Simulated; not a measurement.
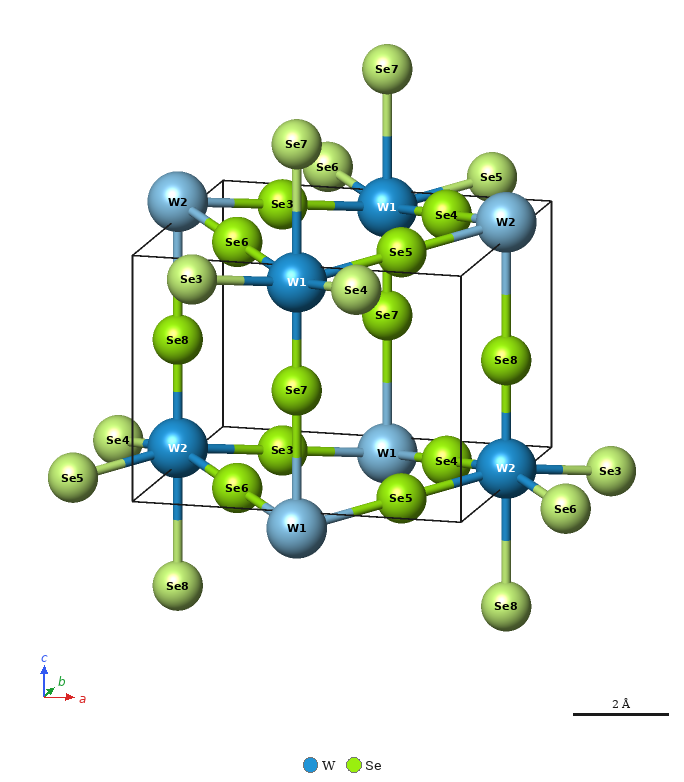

Figure 1. The input geometry (ball-and-stick view of the cell of the calculation, seen slightly off an axis; neighbours outside the cell are drawn fainter; atoms are numbered from 1 in the order of the input). An atom can appear more than once, as a periodic image.

## WSe$_{3}$: geometry relaxation (part 1 of 2)

The run: geometry relaxation of WSe$_{3}$ (8 atoms in the cell). Method and program: DFT PBEsol, scalar-relativistic, plane waves, PAW, no spin polarisation.

Figures and captions count atoms from 1; the log counts them from 0 in places.

**The program's output**
```
Engine: dft, x86_64-unknown-linux-gnu
Pseudopotentials: kind: paw
Pseudopotential: W, paw, valence charge 14, recommended cutoff 420 eV (normal), W.paw
Pseudopotential: Se, paw, valence charge 16, recommended cutoff 420 eV (normal), Se.paw
Functional definition: PBEsol
  exchange = pbesol_x
  correlation = pbesol_c
Crystal: 8 atoms, lattice volume = 278.355 Å³
Basis set: ecut = 420 eV, 5369 PW (Γ), exchange–correlation on 100×100×72 points (8 copies of the dense FFT grid, shifted against one another)
Bands: 75, of which v1, the nominal top of the filled ones, is band 62 counted from 1 (61 counted from 0)
Symmetry: 16 space group operations
Space group: P4/nmm (ITA 129), of the structure as read, at distance tolerance 6.5e-5 Å
k-points: 18 of 64
Non-local potential: W, projectors of the file, l = 0: 3, l = 1: 2, l = 2: 2, l = 3: 1
Non-local potential: Se, projectors of the file, l = 0: 2, l = 1: 2, l = 2: 3, l = 3: 1
PAW form: soft (Blöchl's): semilocal exchange-correlation on the pseudo side does not see the compensation charge
PAW frozen core: W, regenerated for the run's functional, and the local potential with it (the file was generated under x = pbe(κ = 0.804, μ = 0.2195149727645171), c = pbe(β = 0.06672455060314922))
PAW frozen core: Se, regenerated for the run's functional, and the local potential with it (the file was generated under x = pbe(κ = 0.804, μ = 0.2195149727645171), c = pbe(β = 0.06672455060314922))
PAW one-centre angular grid: W, 590 points (default); XC on 64 Gauss nodes
PAW one-centre angular grid: Se, 590 points (default); XC on 64 Gauss nodes
Initial density: superposition of atomic densities (neutral atoms: chi_scale 0, normalization atom), corrected by the library's trained network
Initial wavefunctions: pseudopotential atomic-orbital guess
Functional: x = pbesol(κ = 0.804, μ = 0.12345679012345678), c = pbesol(β = 0.046)
SCF iter   1: F=—  HF=-53055.290680 eV  |F-HF|=—  |Δ(HF+E_count)|=         —  Δρ=6.22e-3  dr2=2.26e-1  ethr=1.77e-3  ⟨swp⟩=6.2  Hψ=4823  notcnv=0  defer=2
preconditioner: auto → LDOS  [insulator: Δε(μ)=0.098 eV  Ē_g=7.626 eV  σ=0.100 eV  W_gap=0.50  n_scr=64 (ndim 8)  ℏωp=15.4 eV  f_vac=0.272  D(μ)=5.23/eV (n_scr^D=30)  ε∞_Penn≈5.1  β→1.0]
SCF iter   2: F=—  HF=-53055.282512 eV  |F-HF|=—  |Δ(HF+E_count)|=   8.17e-3  Δρ=3.85e-3  dr2=1.01e-1  ethr=1.83e-4  ⟨swp⟩=2.0  Hψ=2057  notcnv=0  defer=67
SCF iter   3: F=—  HF=-53055.269233 eV  |F-HF|=—  |Δ(HF+E_count)|=   1.33e-2  Δρ=5.74e-4  dr2=1.77e-3  ethr=8.13e-5  ⟨swp⟩=2.2  Hψ=1692  notcnv=0  defer=67
SCF iter   4: F=—  HF=-53055.269083 eV  |F-HF|=—  |Δ(HF+E_count)|=   1.51e-4  Δρ=9.22e-5  dr2=3.05e-5  ethr=1.43e-6  ⟨swp⟩=2.4  Hψ=2219  notcnv=0  defer=67
SCF iter   5: F=—  HF=-53055.268836 eV  |F-HF|=—  |Δ(HF+E_count)|=   2.47e-4  Δρ=1.94e-5  dr2=1.60e-6  ethr=2.46e-8  ⟨swp⟩=2.6  Hψ=2433  notcnv=0  defer=67
SCF iter   6: F=—  HF=-53055.268836 eV  |F-HF|=—  |Δ(HF+E_count)|=   5.25e-7  Δρ=5.09e-6  dr2=6.37e-8  ethr=8.06e-11  ⟨swp⟩=10.7  Hψ=6469  notcnv=0
SCF iter   7: F=-53055.268837 eV  HF=-53055.268837 eV  |F-HF|=1.70e-9  |Δ(HF+E_count)|=   3.95e-8  Δρ=1.45e-6  dr2=7.18e-9  ethr=5.14e-11  ⟨swp⟩=5.0  Hψ=5029  notcnv=0
SCF 1 converged in 7 iterations: F = -53055.268837 eV  dr2 = 7.18e-9
  greatest PAW one-centre occupation: 1.000 electrons in one spin orbital (limit 2), on the Se atom at site 7 (counted from 0), in its partial waves of l = 2
relax step   1: F+E_penalty+E_count = -53055.26883650 eV  Δ(F+E_penalty+E_count) = +0.000e0 eV  max|allowed force component| = 8.113e-1 eV/Å  Δτ_max = 0.0000 Å  P = -7.974 GPa  Ω = 278.355 Å³  (7 SCF iters, dr2 threshold 1.00e-7 eV, accepted)
Crystal: 8 atoms, lattice volume = 244.656 Å³
Basis set: ecut = 420 eV, 4773 PW (Γ), exchange–correlation on 100×100×72 points (8 copies of the dense FFT grid, shifted against one another)
Initial density: handed on by an earlier stage of this run
Initial wavefunctions: those handed on with the density
iter 1 solved again at ethr=5.85e-4 eV; its pass at ethr=3.10e-3 eV (dr2=7.25e-1 eV) is discarded
SCF iter   1: F=—  HF=-53056.487764 eV  |F-HF|=—  |Δ(HF+E_count)|=         —  Δρ=1.00e-2  dr2=7.25e-1  ethr=5.85e-4  ⟨swp⟩=1.4  Hψ=5901  notcnv=0
preconditioner: auto → LDOS  [metal: Δε(μ)=0.041 eV  Ē_g=8.297 eV  σ=0.100 eV  W_gap=0.23  n_scr=64 (ndim 8)  ℏωp=16.4 eV  f_vac=0.233  D(μ)=2.66/eV (n_scr^D=10)  β→1.0]
SCF iter   2: F=—  HF=-53056.526066 eV  |F-HF|=—  |Δ(HF+E_count)|=   3.83e-2  Δρ=1.37e-2  dr2=1.15e0  ethr=5.84e-4  ⟨swp⟩=3.2  Hψ=2197  notcnv=0
SCF iter   3: F=—  HF=-53056.369457 eV  |F-HF|=—  |Δ(HF+E_count)|=   1.57e-1  Δρ=1.36e-3  dr2=8.22e-3  ethr=5.84e-4  ⟨swp⟩=2.0  Hψ=1937  notcnv=0  defer=82
SCF iter   4: F=—  HF=-53056.368754 eV  |F-HF|=—  |Δ(HF+E_count)|=   7.04e-4  Δρ=2.22e-4  dr2=1.33e-4  ethr=6.63e-6  ⟨swp⟩=2.0  Hψ=1488  notcnv=0  defer=82
SCF iter   5: F=—  HF=-53056.368554 eV  |F-HF|=—  |Δ(HF+E_count)|=   2.00e-4  Δρ=5.46e-5  dr2=1.10e-5  ethr=1.08e-7  ⟨swp⟩=2.0  Hψ=2181  notcnv=0  defer=82
SCF iter   6: F=—  HF=-53056.368552 eV  |F-HF|=—  |Δ(HF+E_count)|=   2.34e-6  Δρ=1.69e-5  dr2=8.47e-7  ethr=8.88e-9  ⟨swp⟩=2.0  Hψ=2352  notcnv=0  defer=82
SCF iter   7: F=-53056.368552 eV  HF=-53056.368552 eV  |F-HF|=1.64e-8  |Δ(HF+E_count)|=   1.77e-7  Δρ=3.94e-6  dr2=4.84e-8  ethr=6.45e-10  ⟨swp⟩=10.5  Hψ=5849  notcnv=0
SCF 2 converged in 7 iterations: F = -53056.368552 eV  dr2 = 4.84e-8
  greatest PAW one-centre occupation: 1.000 electrons in one spin orbital (limit 2), on the Se atom at site 3 (counted from 0), in its partial waves of l = 2
relax step   2: F+E_penalty+E_count = -53056.36855173 eV  Δ(F+E_penalty+E_count) = -1.100e0 eV  max|allowed force component| = 6.640e-1 eV/Å  Δτ_max = 0.0055 Å  P = -0.945 GPa  Ω = 244.656 Å³  energy of the carried Pulay correction = +3.058e-3 eV  (7 SCF iters, dr2 threshold 8.00e-7 eV, accepted)
Crystal: 8 atoms, lattice volume = 232.942 Å³
Basis set: ecut = 420 eV, 4537 PW (Γ), exchange–correlation on 100×100×72 points (8 copies of the dense FFT grid, shifted against one another)
iter 1 solved again at ethr=1.25e-4 eV; its pass at ethr=3.10e-3 eV (dr2=1.56e-1 eV) is discarded
SCF iter   1: F=—  HF=-53056.487341 eV  |F-HF|=—  |Δ(HF+E_count)|=         —  Δρ=1.02e-2  dr2=1.56e-1  ethr=1.25e-4  ⟨swp⟩=1.7  Hψ=7019  notcnv=0
preconditioner: auto → LDOS  [insulator: Δε(μ)=0.150 eV  Ē_g=8.487 eV  σ=0.100 eV  W_gap=0.66  n_scr=62 (ndim 8)  ℏωp=16.9 eV  f_vac=0.227  D(μ)=3.31/eV (n_scr^D=18)  ε∞_Penn≈4.9  β→1.0]
SCF iter   2: F=—  HF=-53056.446764 eV  |F-HF|=—  |Δ(HF+E_count)|=   4.06e-2  Δρ=3.28e-3  dr2=2.57e-2  ethr=1.25e-4  ⟨swp⟩=2.2  Hψ=2379  notcnv=0
SCF iter   3: F=—  HF=-53056.438853 eV  |F-HF|=—  |Δ(HF+E_count)|=   7.91e-3  Δρ=9.37e-4  dr2=4.52e-3  ethr=2.07e-5  ⟨swp⟩=2.0  Hψ=1973  notcnv=0
SCF iter   4: F=—  HF=-53056.437886 eV  |F-HF|=—  |Δ(HF+E_count)|=   9.67e-4  Δρ=2.14e-4  dr2=1.82e-4  ethr=3.64e-6  ⟨swp⟩=2.0  Hψ=1806  notcnv=0
SCF iter   5: F=—  HF=-53056.437631 eV  |F-HF|=—  |Δ(HF+E_count)|=   2.55e-4  Δρ=5.10e-5  dr2=6.86e-6  ethr=1.47e-7  ⟨swp⟩=2.2  Hψ=1863  notcnv=0
SCF iter   6: F=-53056.437630 eV  HF=-53056.437630 eV  |F-HF|=4.38e-7  |Δ(HF+E_count)|=   4.92e-7  Δρ=1.71e-5  dr2=7.28e-7  ethr=6.45e-10  ⟨swp⟩=7.6  Hψ=6270  notcnv=0
SCF 3 converged in 6 iterations: F = -53056.437630 eV  dr2 = 7.28e-7
  greatest PAW one-centre occupation: 1.000 electrons in one spin orbital (limit 2), on the Se atom at site 2 (counted from 0), in its partial waves of l = 2
relax step   3: F+E_penalty+E_count = -53056.43763005 eV  Δ(F+E_penalty+E_count) = -6.908e-2 eV  max|allowed force component| = 2.005e-1 eV/Å  Δτ_max = 0.1949 Å  P = +0.397 GPa  Ω = 232.942 Å³  energy of the carried Pulay correction = +4.215e-3 eV  (6 SCF iters, dr2 threshold 8.00e-7 eV, accepted)
Crystal: 8 atoms, lattice volume = 236.140 Å³
Basis set: ecut = 420 eV, 4621 PW (Γ), exchange–correlation on 100×100×72 points (8 copies of the dense FFT grid, shifted against one another)
iter 1 solved again at ethr=1.46e-5 eV; its pass at ethr=3.10e-3 eV (dr2=1.81e-2 eV) is discarded
SCF iter   1: F=—  HF=-53056.465448 eV  |F-HF|=—  |Δ(HF+E_count)|=         —  Δρ=3.56e-3  dr2=1.83e-2  ethr=1.46e-5  ⟨swp⟩=2.0  Hψ=5913  notcnv=0
preconditioner: auto → LDOS  [insulator: Δε(μ)=0.151 eV  Ē_g=8.437 eV  σ=0.100 eV  W_gap=0.62  n_scr=62 (ndim 8)  ℏωp=16.7 eV  f_vac=0.232  D(μ)=3.15/eV (n_scr^D=18)  ε∞_Penn≈4.9  β→1.0]
SCF iter   2: F=—  HF=-53056.460644 eV  |F-HF|=—  |Δ(HF+E_count)|=   4.80e-3  Δρ=1.08e-3  dr2=2.12e-3  ethr=1.46e-5  ⟨swp⟩=2.0  Hψ=2478  notcnv=0
SCF iter   3: F=—  HF=-53056.459794 eV  |F-HF|=—  |Δ(HF+E_count)|=   8.50e-4  Δρ=1.49e-4  dr2=6.00e-5  ethr=1.71e-6  ⟨swp⟩=2.0  Hψ=2201  notcnv=0
SCF iter   4: F=—  HF=-53056.459563 eV  |F-HF|=—  |Δ(HF+E_count)|=   2.31e-4  Δρ=6.89e-5  dr2=2.52e-5  ethr=4.84e-8  ⟨swp⟩=2.0  Hψ=2202  notcnv=0
SCF iter   5: F=-53056.459559 eV  HF=-53056.459559 eV  |F-HF|=4.51e-7  |Δ(HF+E_count)|=   3.77e-6  Δρ=1.54e-5  dr2=5.10e-7  ethr=6.45e-10  ⟨swp⟩=5.4  Hψ=5720  notcnv=0
SCF 4 converged in 5 iterations: F = -53056.459559 eV  dr2 = 5.10e-7
  greatest PAW one-centre occupation: 1.000 electrons in one spin orbital (limit 2), on the Se atom at site 4 (counted from 0), in its partial waves of l = 2
relax step   4: F+E_penalty+E_count = -53056.45955854 eV  Δ(F+E_penalty+E_count) = -2.193e-2 eV  max|allowed force component| = 1.479e-1 eV/Å  Δτ_max = 0.0638 Å  P = -0.015 GPa  Ω = 236.140 Å³  energy of the carried Pulay correction = +3.894e-3 eV  (5 SCF iters, dr2 threshold 8.00e-7 eV, accepted)
Crystal: 8 atoms, lattice volume = 234.875 Å³
Basis set: ecut = 420 eV, 4597 PW (Γ), exchange–correlation on 100×100×72 points (8 copies of the dense FFT grid, shifted against one another)
iter 1 solved again at ethr=1.15e-5 eV; its pass at ethr=3.10e-3 eV (dr2=1.43e-2 eV) is discarded
SCF iter   1: F=—  HF=-53056.476427 eV  |F-HF|=—  |Δ(HF+E_count)|=         —  Δρ=2.52e-3  dr2=1.49e-2  ethr=1.15e-5  ⟨swp⟩=2.0  Hψ=6296  notcnv=0
preconditioner: auto → LDOS  [insulator: Δε(μ)=0.152 eV  Ē_g=8.457 eV  σ=0.100 eV  W_gap=0.70  n_scr=62 (ndim 8)  ℏωp=16.8 eV  f_vac=0.231  D(μ)=1.99/eV (n_scr^D=4)  ε∞_Penn≈4.9  β→1.0]
SCF iter   2: F=—  HF=-53056.477378 eV  |F-HF|=—  |Δ(HF+E_count)|=   9.51e-4  Δρ=1.63e-3  dr2=1.50e-2  ethr=1.15e-5  ⟨swp⟩=2.2  Hψ=2613  notcnv=0
SCF iter   3: F=—  HF=-53056.472527 eV  |F-HF|=—  |Δ(HF+E_count)|=   4.85e-3  Δρ=3.03e-4  dr2=2.21e-4  ethr=1.15e-5  ⟨swp⟩=2.0  Hψ=2378  notcnv=0
SCF iter   4: F=—  HF=-53056.472277 eV  |F-HF|=—  |Δ(HF+E_count)|=   2.50e-4  Δρ=7.09e-5  dr2=1.92e-5  ethr=1.78e-7  ⟨swp⟩=2.0  Hψ=1896  notcnv=0
SCF iter   5: F=—  HF=-53056.472275 eV  |F-HF|=—  |Δ(HF+E_count)|=   1.66e-6  Δρ=3.34e-5  dr2=6.19e-6  ethr=1.55e-8  ⟨swp⟩=2.0  Hψ=1614  notcnv=0
SCF iter   6: F=-53056.472274 eV  HF=-53056.472275 eV  |F-HF|=2.64e-7  |Δ(HF+E_count)|=   8.48e-7  Δρ=8.48e-6  dr2=3.24e-7  ethr=6.45e-10  ⟨swp⟩=4.7  Hψ=4931  notcnv=0
SCF 5 converged in 6 iterations: F = -53056.472274 eV  dr2 = 3.24e-7
  greatest PAW one-centre occupation: 1.000 electrons in one spin orbital (limit 2), on the Se atom at site 5 (counted from 0), in its partial waves of l = 2
relax step   5: F+E_penalty+E_count = -53056.47227432 eV  Δ(F+E_penalty+E_count) = -1.272e-2 eV  max|allowed force component| = 5.321e-2 eV/Å  Δτ_max = 0.0628 Å  P = -0.019 GPa  Ω = 234.875 Å³  energy of the carried Pulay correction = +4.021e-3 eV  (6 SCF iters, dr2 threshold 8.00e-7 eV, accepted)
Crystal: 8 atoms, lattice volume = 232.961 Å³
Basis set: ecut = 420 eV, 4549 PW (Γ), exchange–correlation on 100×100×72 points (8 copies of the dense FFT grid, shifted against one another)
iter 1 solved again at ethr=1.30e-5 eV; its pass at ethr=3.10e-3 eV (dr2=1.61e-2 eV) is discarded
SCF iter   1: F=—  HF=-53056.479568 eV  |F-HF|=—  |Δ(HF+E_count)|=         —  Δρ=2.43e-3  dr2=1.66e-2  ethr=1.30e-5  ⟨swp⟩=2.1  Hψ=6653  notcnv=0
preconditioner: auto → LDOS  [insulator: Δε(μ)=0.177 eV  Ē_g=8.490 eV  σ=0.100 eV  W_gap=0.79  n_scr=62 (ndim 8)  ℏωp=16.9 eV  f_vac=0.229  D(μ)=1.99/eV (n_scr^D=4)  ε∞_Penn≈4.9  β→1.0]
SCF iter   2: F=—  HF=-53056.481207 eV  |F-HF|=—  |Δ(HF+E_count)|=   1.64e-3  Δρ=1.79e-3  dr2=1.93e-2  ethr=1.30e-5  ⟨swp⟩=2.3  Hψ=2625  notcnv=0
SCF iter   3: F=—  HF=-53056.474958 eV  |F-HF|=—  |Δ(HF+E_count)|=   6.25e-3  Δρ=2.79e-4  dr2=2.26e-4  ethr=1.30e-5  ⟨swp⟩=2.0  Hψ=1937  notcnv=0
SCF iter   4: F=—  HF=-53056.474700 eV  |F-HF|=—  |Δ(HF+E_count)|=   2.58e-4  Δρ=3.63e-5  dr2=1.97e-6  ethr=1.82e-7  ⟨swp⟩=2.1  Hψ=2097  notcnv=0
SCF iter   5: F=-53056.474699 eV  HF=-53056.474700 eV  |F-HF|=7.41e-7  |Δ(HF+E_count)|=   4.64e-7  Δρ=1.14e-5  dr2=5.01e-7  ethr=5.67e-10  ⟨swp⟩=8.4  Hψ=6284  notcnv=0
SCF 6 converged in 5 iterations: F = -53056.474699 eV  dr2 = 5.01e-7
relax step   6: F+E_penalty+E_count = -53056.47469883 eV  Δ(F+E_penalty+E_count) = -2.425e-3 eV  max|allowed force component| = 2.663e-2 eV/Å  Δτ_max = 0.0504 Å  P = +0.098 GPa  Ω = 232.961 Å³  energy of the carried Pulay correction = +4.213e-3 eV  (5 SCF iters, dr2 threshold 7.03e-7 eV, accepted)
Basis set: ecut = 420 eV, 4549 PW (Γ), exchange–correlation on 96×96×72 points (8 copies of the dense FFT grid, shifted against one another)
Initial wavefunctions: pseudopotential atomic-orbital guess (no wavefunctions were taken with the density)
iter 1 solved again at ethr=2.20e-7 eV; its pass at ethr=3.10e-3 eV (dr2=2.73e-4 eV) is discarded
SCF iter   1: F=—  HF=-53056.470868 eV  |F-HF|=—  |Δ(HF+E_count)|=         —  Δρ=1.49e-4  dr2=7.27e-6  ethr=2.20e-7  ⟨swp⟩=3.6  Hψ=8093  notcnv=0
preconditioner: auto → LDOS  [insulator: Δε(μ)=0.179 eV  Ē_g=8.487 eV  σ=0.100 eV  W_gap=0.80  n_scr=62 (ndim 8)  ℏωp=16.9 eV  f_vac=0.226  D(μ)=1.96/eV (n_scr^D=4)  ε∞_Penn≈4.9  β→1.0]
SCF iter   2: F=—  HF=-53056.470812 eV  |F-HF|=—  |Δ(HF+E_count)|=   5.64e-5  Δρ=2.25e-5  dr2=1.35e-6  ethr=5.86e-9  ⟨swp⟩=2.0  Hψ=2467  notcnv=0
SCF iter   3: F=—  HF=-53056.470809 eV  |F-HF|=—  |Δ(HF+E_count)|=   2.91e-6  Δρ=1.00e-5  dr2=2.46e-7  ethr=1.09e-9  ⟨swp⟩=2.0  Hψ=2449  notcnv=0
SCF iter   4: F=—  HF=-53056.470809 eV  |F-HF|=—  |Δ(HF+E_count)|=   1.29e-7  Δρ=3.07e-6  dr2=4.01e-8  ethr=1.99e-10  ⟨swp⟩=2.0  Hψ=2250  notcnv=0
SCF iter   5: F=-53056.470809 eV  HF=-53056.470809 eV  |F-HF|=3.16e-9  |Δ(HF+E_count)|=   8.16e-9  Δρ=1.09e-6  dr2=3.97e-9  ethr=6.45e-12  ⟨swp⟩=6.4  Hψ=5315  notcnv=0
SCF 7 converged in 5 iterations: F = -53056.470809 eV  dr2 = 3.97e-9
relax step   7: F+E_penalty+E_count = -53056.47080882 eV  Δ(F+E_penalty+E_count) = +3.890e-3 eV  max|allowed force component| = 2.664e-2 eV/Å  Δτ_max = 0.0000 Å  P = +0.094 GPa  Ω = 232.961 Å³  stress off target by 4.58e-1 GPa  SCF on the basis re-selected at this cell (its energy is not comparable with the rows above)  (5 SCF iters)
```

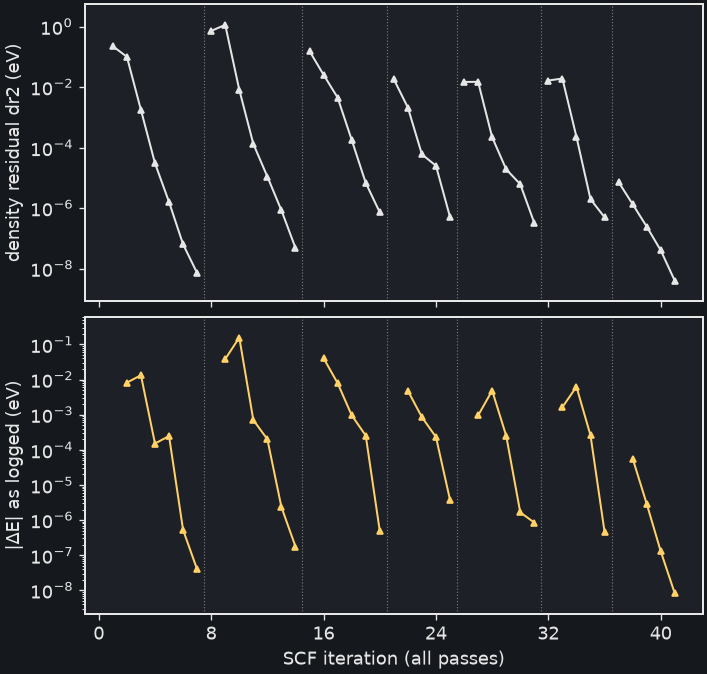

Figure 2. Convergence of the self-consistent field: density residual dr2 and size of the energy change against the SCF iteration. The dotted lines part the SCF passes of the relaxation: geometry steps, rejected trials and re-solves on a re-selected basis. The 7 passes take 5 to 7 iterations each, 41 in all.

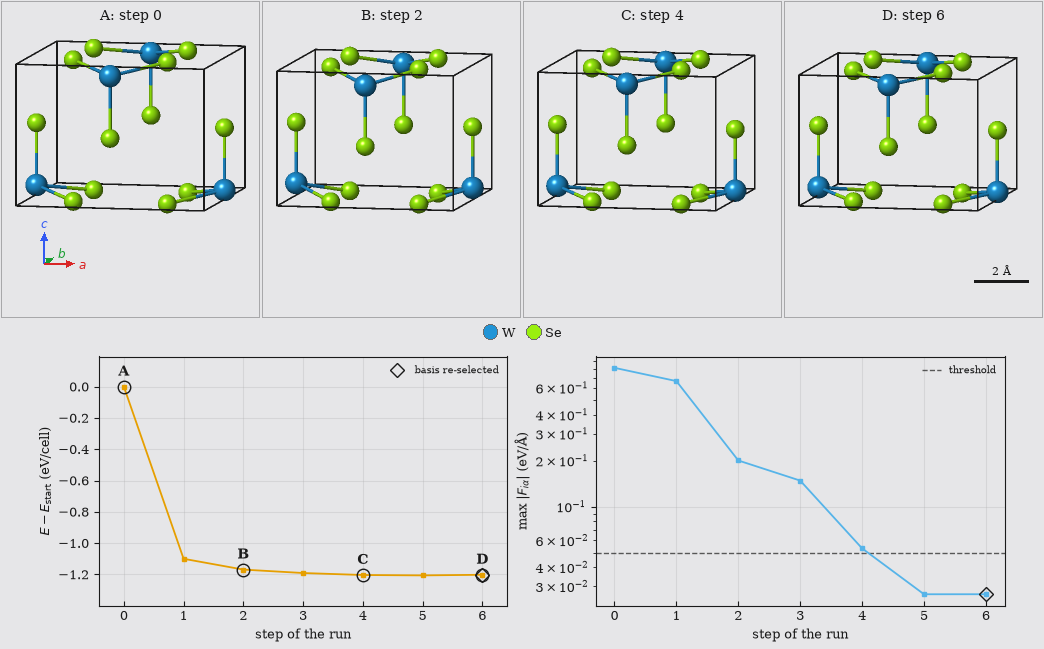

Figure 3. Frames of the relaxation (ball-and-stick view of the cell of the calculation, seen slightly off an axis) above the curves, on which the letters mark them (the first geometry is step 0 here and step 1 in the log).

The PBEsol cell relaxation behind this (8 atoms in its input) took 52 s (wall time) on 4 threads of AMD EPYC 7R43 (Zen 3), with a peak memory of 0.98 GiB. Command: `dft run input.yaml --threads 4 --pin off --max-ram 12288MiB --backend cpu --events-out ev --progress --plain --runs-dir out`. The host was shared, and the program was a development build.
